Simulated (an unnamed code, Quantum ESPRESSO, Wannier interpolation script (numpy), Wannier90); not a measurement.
# 2H PtSeTe monolayer: intrinsic spin Hall effect, part 2 of 3

Aim: the intrinsic spin Hall conductivity of 2H PtSeTe monolayer and its change with filling.

Quantum ESPRESSO and Wannier90; PBE, plane waves, spinors with spin–orbit coupling; Wannier interpolation.

So far. Step 4 (SCF on spinors): The run, held to time reversal, converged; its Fermi energy lies at 1.62 eV on this program's zero.

**8. Wannier90**

Level of this step: PBE plane-wave DFT on spinors with spin-orbit coupling, PseudoDojo norm-conserving fully relativistic potentials; Wannier functions (Wannier90).

The subspace is chosen for smoothness across the zone with the frozen states kept; with no localisation steps the functions are the projections of the trial orbitals on that subspace.

Input file w.win:

```
num_wann = 28
num_bands = 94
exclude_bands = 1-28
dis_win_max = 19.18
dis_froz_max = 3.91
dis_num_iter = 100
dis_conv_tol = 1e-7
dis_mix_ratio = 0.8
num_iter = 0
conv_tol = 1e-6
conv_window = 4
num_print_cycles = 50
guiding_centres = true
spinors = true
spn_formatted = true
write_u_matrices = true
begin projections
f=-0.000000,-0.000000,0.501371:s;d
f=0.333333,0.666667,0.589771:s;p
f=0.333333,0.666667,0.408858:s;p
end projections
begin unit_cell_cart
ang
 3.80149706 -0.00000000 0.00000000
 -1.90074853 3.29219303 0.00000000
 0.00000000 0.00000000 16.43000000
end unit_cell_cart
begin atoms_frac
Pt -0.00000000 -0.00000000 0.50137142
Se 0.33333333 0.66666667 0.58977100
Te 0.33333333 0.66666667 0.40885758
end atoms_frac
mp_grid = 4 4 1
begin kpoints
 0.0000000000 0.0000000000 0.0000000000
 0.0000000000 0.2500000000 0.0000000000
 0.0000000000 0.5000000000 0.0000000000
 ... (the rest of the uniform mesh)
end kpoints
```

On the command line:

```console
> OMP_NUM_THREADS=1 mpirun -n 4 wannier90.x w > wannier90.out
```

Log:

```text
[excerpt: banners, tables of k-points and intermediate centres left out]
                                    SYSTEM
                                    ------
                              Lattice Vectors (Ang)
                    a_1     3.801497  -0.000000   0.000000
                    a_2    -1.900749   3.292193   0.000000
                    a_3     0.000000   0.000000  16.430000
                   Unit Cell Volume:     205.62576  (Ang^3)
                        Reciprocal-Space Vectors (Ang^-1)
                    b_1     1.652819   0.954255  -0.000000
                    b_2     0.000000   1.908511  -0.000000
                    b_3    -0.000000  -0.000000   0.382422
 *----------------------------------------------------------------------------*
 |   Site       Fractional Coordinate          Cartesian Coordinate (Ang)     |
 +----------------------------------------------------------------------------+
 | pt   1   0.00000   0.00000   0.50137   |    0.00000   0.00000   8.23753    |
 | se   1   0.33333   0.66667   0.58977   |   -0.00000   2.19480   9.68994    |
 | te   1   0.33333   0.66667   0.40886   |   -0.00000   2.19480   6.71753    |
 *----------------------------------------------------------------------------*
                                ------------
[... cut ...]
  WF centre and spread   10  (  0.000000, -0.046406,  8.227749 )     1.06002506
  WF centre and spread   11  ( -0.000000,  0.046403,  8.227750 )     1.06001225
  WF centre and spread   12  ( -0.000000,  0.046403,  8.227750 )     1.06001227
  WF centre and spread   13  ( -0.000019,  2.194806,  9.673862 )     1.16363132
  WF centre and spread   14  ( -0.000019,  2.194806,  9.673862 )     1.16363132
  WF centre and spread   15  ( -0.000008,  2.194800,  9.698019 )     2.04506650
  WF centre and spread   16  ( -0.000008,  2.194800,  9.698019 )     2.04506650
  WF centre and spread   17  (  0.000004,  2.275057,  9.556607 )     2.18406010
  WF centre and spread   18  (  0.000004,  2.275057,  9.556607 )     2.18406004
  WF centre and spread   19  ( -0.000002,  2.109752,  9.556633 )     2.18419708
  WF centre and spread   20  ( -0.000002,  2.109752,  9.556633 )     2.18419717
  WF centre and spread   21  ( -0.000021,  2.194807,  6.736403 )     1.41742143
  WF centre and spread   22  ( -0.000020,  2.194807,  6.736403 )     1.41742144
  WF centre and spread   23  ( -0.000029,  2.194812,  6.597748 )     2.38953757
  WF centre and spread   24  ( -0.000029,  2.194812,  6.597748 )     2.38953759
  WF centre and spread   25  ( -0.000027,  2.133964,  6.688954 )     2.16599009
  WF centre and spread   26  ( -0.000026,  2.133964,  6.688953 )     2.16598991
  WF centre and spread   27  ( -0.000019,  2.258941,  6.688901 )     2.16616933
  WF centre and spread   28  ( -0.000019,  2.258941,  6.688901 )     2.16616952
  Sum of centres and spreads ( -0.000814, 35.114319,227.948242 )    45.84219841
         Spreads (Ang^2)       Omega I      =    33.167150234
        ================       Omega D      =     0.056330068
                               Omega OD     =    12.618718027
    Final Spread (Ang^2)       Omega Total  =    45.842198329
 Writing checkpoint file w.chk... done
 *---------------------------------------------------------------------------*
 |                               PLOTTING                                    |
 *---------------------------------------------------------------------------*
 *===========================================================================*
 *===========================================================================*
 All done: wannier90 exiting
```

On 4 MPI ranks of Arm Neoverse N1, shared host.

Wannier90's subspace iteration was stopped at its cap, which is common practice; the check of the interpolation is the first test of the model.

This step gave:

* gauge-invariant spread: 33.17 Å²
* diagonal spread: 0.05633 Å²
* off-diagonal spread: 12.62 Å²
* total spread: 45.84 Å²

**9. Check of the interpolation**

Before any sum the model is held against the path.

Input file w.win:

```
(the same file with)
geninterp = true
```

On the command line:

```console
> OMP_NUM_THREADS=1 postw90.x w > geninterp.out
```

Log:

```text
[excerpt: banners, tables of k-points and intermediate centres left out]
                                    SYSTEM
                                    ------
                              Lattice Vectors (Ang)
                    a_1     3.801497  -0.000000   0.000000
                    a_2    -1.900749   3.292193   0.000000
                    a_3     0.000000   0.000000  16.430000
                   Unit Cell Volume:     205.62576  (Ang^3)
                        Reciprocal-Space Vectors (Ang^-1)
                    b_1     1.652819   0.954255  -0.000000
                    b_2     0.000000   1.908511  -0.000000
                    b_3    -0.000000  -0.000000   0.382422
 *----------------------------------------------------------------------------*
 |   Site       Fractional Coordinate          Cartesian Coordinate (Ang)     |
 +----------------------------------------------------------------------------+
 | pt   1   0.00000   0.00000   0.50137   |    0.00000   0.00000   8.23753    |
 | se   1   0.33333   0.66667   0.58977   |   -0.00000   2.19480   9.68994    |
 | te   1   0.33333   0.66667   0.40886   |   -0.00000   2.19480   6.71753    |
 *----------------------------------------------------------------------------*
 *-------------------------------- POSTW90 -----------------------------------*
 |  Number of Wannier Functions               :                28             |
 |  Number of electrons per state             :                 1             |
 |  Scissor shift applied to conduction bands :             0.000             |
 |  Number of valence bands                   :       not defined             |
 |  Fermi energy (eV)                         :             0.000             |
 |  Output verbosity (1=low, 5=high)          :                 1             |
[... cut ...]
 *----------------------------------------------------------------------------*
 *----------------------------------------------------------------------------*
 *------------------------Generic Band Interpolation--------------------------*
 |  Compute Properties at given k-points      :                 T             |
 |  Calculate band gradients                  :                 F             |
 |  Write data into a single file             :                 T             |
 *----------------------------------------------------------------------------*
 *---------------------------------- K-MESH ----------------------------------*
 +----------------------------------------------------------------------------+
 |                    Distance to Nearest-Neighbour Shells                    |
 |                    ------------------------------------                    |
 |          Shell             Distance (Ang^-1)          Multiplicity         |
 |          -----             -----------------          ------------         |
 +----------------------------------------------------------------------------+
 | The b-vectors are chosen automatically                                     |
 | The following shells are used:                       1,  2                 |
 +----------------------------------------------------------------------------+
 |                        Shell   # Nearest-Neighbours                        |
 |                        -----   --------------------                        |
 |                          1               2                                 |
 |                          2               6                                 |
 +----------------------------------------------------------------------------+
 | Completeness relation is fully satisfied [Eq. (B1), PRB 56, 12847 (1997)]  |
 +----------------------------------------------------------------------------+
 |                  b_k Vectors (Ang^-1) and Weights (Ang^2)                  |
 |                  ----------------------------------------                  |
 |            No.         b_k(x)      b_k(y)      b_k(z)        w_b           |
 |            ---        --------------------------------     --------        |
 +----------------------------------------------------------------------------+
 |                           b_k Directions (Ang^-1)                          |
 |                           -----------------------                          |
 |            No.           x           y           z                         |
 |            ---        --------------------------------                     |
 +----------------------------------------------------------------------------+
 Reading restart information from file w.chk :
 written on   at 22:59:26 ... done
 *---------------------------------------------------------------------------*
 |                      Generic Band Interpolation routines                  |
 *---------------------------------------------------------------------------*
 |                                All done.                                  |
 *---------------------------------------------------------------------------*
 *===========================================================================*
 *===========================================================================*
 All done: postw90 exiting
```

Hardware: 1 MPI rank.

Wannier model against the run's bands. The electronic bands at the labelled points (eV, zero at the Fermi level; # counts the bands kept):

```
point    #15    #16    #17    #18   #19   #20   #21   #22
    Γ   0.23   0.23   0.40   0.40  0.91  0.91  1.42  1.42
    M  -2.25  -2.25  -1.66  -1.66  1.05  1.05  1.32  1.32
    K  -2.83  -2.78  -1.54  -0.82  0.14  0.28  1.17  1.34
    Γ   0.23   0.23   0.40   0.40  0.91  0.91  1.42  1.42
```

The same for DFT:

| point | #15 | #16 | #17 | #18 | #19 | #20 | #21 | #22 |
| --- | --- | --- | --- | --- | --- | --- | --- | --- |
| Γ | 0.23 | 0.23 | 0.40 | 0.40 | 0.91 | 0.91 | 1.42 | 1.42 |
| M | -2.25 | -2.25 | -1.66 | -1.66 | 1.05 | 1.05 | 1.32 | 1.32 |
| K | -2.84 | -2.79 | -1.54 | -0.83 | 0.17 | 0.29 | 1.18 | 1.34 |
| Γ | 0.23 | 0.23 | 0.40 | 0.40 | 0.91 | 0.91 | 1.42 | 1.42 |

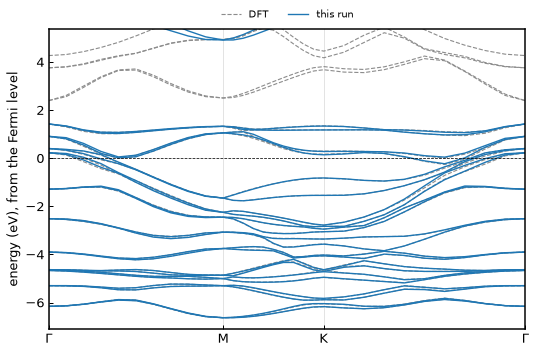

Electronic bands along the path; dashed: DFT.

Read from the output:

| Property | Result |
| --- | --- |
| miss along the path near the Fermi energy, r.m.s. | 0.0248 eV |
| miss along the path near the Fermi energy, largest | 0.1034 eV |

(Part 2 of 3 ends here.)

[Logs and program files are shortened in this print: banners, set-up blocks, solver, clock and traceback lines can be left out without a mark of their own.]

[Logs are printed without paths, hosts, clocks, repeated set-up lines and the standing remarks that a program may print on its own settings, such as how far it seeks lower states.]

[Hosts, paths, dates, database ids (printed as entryN), source tags and the programs' standing remarks are cut or masked in the printed files.]

[Where a cell is said to come from a database of computed structures, the database is the Materials Project.]

[Lattice constants of own cells that a recipe calls measured were typed without a cited source.]

[This study's Quantum ESPRESSO runs used version 7.5.]
